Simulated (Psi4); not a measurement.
Molecule: C₂ClFN⁺, SMILES Fc1n[c+]1Cl.

```xyz
5

F     -0.0731    -1.6323     1.1119
C     -0.1655    -0.5896     0.4442
N     -1.0414     0.3226     0.1030
C      0.2182     0.4387    -0.3596
Cl     1.1395     1.3951    -1.2797
```

Unscaled harmonic wavenumbers and double-harmonic intensities, M06-2X/def2-SVP in Psi4, at a geometry relaxed at this level, isolated molecule. Lorentzian lines of 12 cm⁻¹ full width. Close modes add up in the curve.

> Which lines are the most intense, and is the structure a minimum?

The most intense lines lie at 1444.8 cm⁻¹ (616.3 km/mol), 2057.5 cm⁻¹ (173.2 km/mol) and 1482.2 cm⁻¹ (34.0 km/mol). It has no imaginary mode, so it is a minimum.

```
  cm⁻¹  km/mol
 255.1     1.8
 322.0    19.9
 541.1     8.5
 611.7     6.7
 672.2    28.6
 969.0     1.8
1444.8   616.3
1482.2    34.0
2057.5   173.2
```

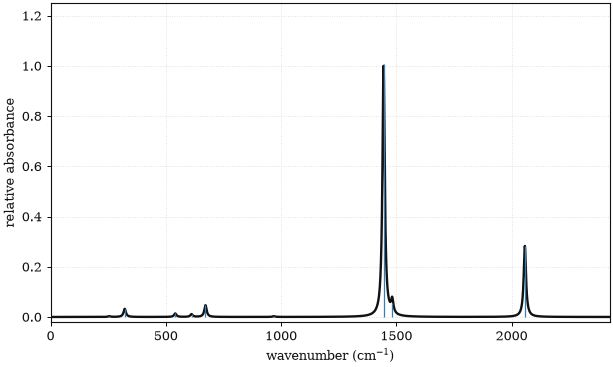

Caveats: double-zeta basis.

Time and hardware: the Psi4 run behind this (5 atoms in its input) took 2.6 min on one thread of Intel Xeon Platinum 8488C (Sapphire Rapids). Command: `psi4 c2clfn.dat c2clfn.out -n 1`. The host was shared with other jobs.
